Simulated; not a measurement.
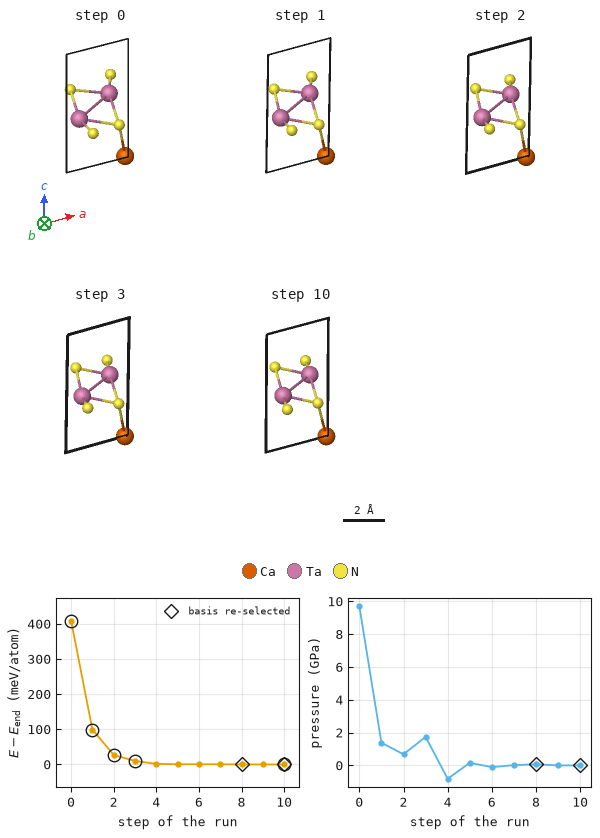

Frames of a relaxation of crystalline CaTa2N4 (built on the TiCr2S4-12 type type), marked on the history of the run. Style: ball-and-stick. Shown: the cell of the calculation, reduced to other axes, along the b axis. Lengths and directions refer to the drawn axes.

Case: shaken.

Method: DFT, PBEsol, plane waves, PAW. Settings: plane-wave cutoff 420 eV; k-point mesh 6 × 6 × 4; occupations fermi dirac; smearing width 0.05 eV; no spin polarisation; cell and atoms relaxed; force threshold 0.01 eV/Å; at most 120 steps.

**What happens along the run?**

Over 8 accepted moves (10 points after the start) the energy falls by 409 meV per atom. Largest force component: 4.7 eV/Å at the start, 0.0021 eV/Å at the end. The pressure goes from 9.70 to 0.00 GPa. At 2 points the geometry stayed and the basis and grid were re-selected for the new cell (energy shift of 0.5 meV per atom at most each time). The largest moves relative to the cell, 0.38 Å, are those of N atoms. By element the largest moves are N 0.38 Å, Ta 0.23 Å, Ca 0.12 Å. Cell: a 3.118 → 3.133 Å (+0.5 %), b 5.259 → 5.297 Å (+0.7 %), c 6.363 → 6.326 Å (−0.6 %), α 65.7° → 66.7°, β 76.2° → 75.7°, γ 88.4° → 90.0°. Volume +0.8 %. Near-neighbour distances that change, for instance: N–Ta 2.769 → 2.251 Å, N–Ta 2.698 → 2.252 Å, Ca–N 2.088 → 2.448 Å, N–Ta 2.306 → 1.995 Å. New near contacts form, among them: N–Ta (2.77 → 2.25 Å). Among the angles between lasting bonds that change: Ca–N–Ta 146.6° → 122.8°, Ca–N–Ta 139.5° → 122.9°, Ca–N–Ta 100.0° → 83.5°. The space group (tolerance 0.01 Å) goes from P1 (No. 1) to C2/m (No. 12). Energy changes below include the shifts from bases selected anew. From step 0 to 1: an N atom moves most (0.20 Å), volume +1.6 %, energy −310 meV per atom. From step 1 to 2: N atoms move most (0.20 Å), volume −0.9 %, energy −72.2 meV per atom. From step 2 to 3: N atoms move most (0.07 Å), volume −0.5 %, energy −17.2 meV per atom. From step 3 to 10: Ta and N atoms move most (0.08 Å), volume +0.6 %, energy −9.9 meV per atom.

| step | E − E(0), meV/atom | largest force component, eV/Å | pressure, GPa | volume, Å³/atom | note |
| --- | --- | --- | --- | --- | --- |
| 0 | 0.00 | 4.6654 | 9.70 | 13.154 |  |
| 1 | -309.92 | 1.7736 | 1.39 | 13.360 |  |
| 2 | -382.12 | 0.8932 | 0.68 | 13.243 |  |
| 3 | -399.29 | 0.5015 | 1.74 | 13.178 |  |
| 4 | -407.37 | 0.2677 | -0.82 | 13.275 |  |
| 5 | -408.57 | 0.0728 | 0.16 | 13.264 |  |
| 6 | -408.68 | 0.0184 | -0.10 | 13.265 |  |
| 7 | -408.71 | 0.0038 | 0.02 | 13.258 |  |
| 8 | -409.18 | 0.0040 | 0.07 | 13.258 | same geometry, new basis |
| 9 | -409.18 | 0.0021 | 0.00 | 13.262 |  |
| 10 | -409.19 | 0.0021 | 0.00 | 13.262 | same geometry, new basis |

The PBEsol relaxation behind this (7 atoms in its input) took 64 s of wall time on 4 threads of Arm Neoverse V1, with a peak memory of 0.5 GiB. The command was `dft run input.yaml --threads 4 --pin off --max-ram 4608MiB --backend cpu --events-out ev --progress --plain --runs-dir out`. The host was shared, and the program was a development build.
